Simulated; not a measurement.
# 40SiO₂–31B₂O₃–14Al₂O₃–14K₂O (mol %) glass: how the network is joined

A 40SiO₂–31B₂O₃–14Al₂O₃–14K₂O (mol %) glass at 2.32 g/cm³. The cell comes from a melt at 3000 K, run with Guillot and Sator's pair potential (2007) with the boron terms of Wang and co-workers (2018) and cooled to 300 K at 100 K/ps, and the energy was minimised.

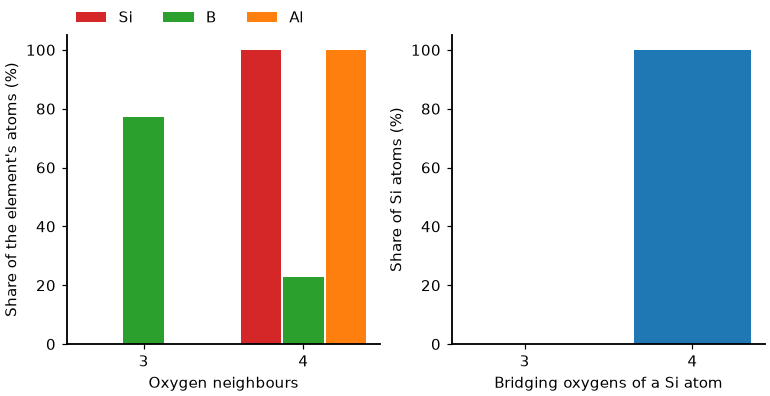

All 14 Si atoms have four oxygen neighbours. Of the 22 B atoms 17 have three oxygen neighbours and 5 have four. All 10 Al atoms have four oxygen neighbours. Bonds to K aren't counted here. An oxygen bridges where it is bound to two or more Si, B or Al atoms: 79 of the 81 oxygens do, 2 hang on one such atom. On average a Si atom has 4.00 bridging oxygens. Neighbouring units (each a Si or B or Al atom with its oxygens) share one corner each, never an edge.

Unless a measurement is named, the values are calculated.

Run time: 44 s on 4 threads of Arm Neoverse V2, shared host (SCF and DOS, PBE, K10Al10Si14B22O81, 137 atoms, k-mesh 1×1×1, cutoff 420 eV).
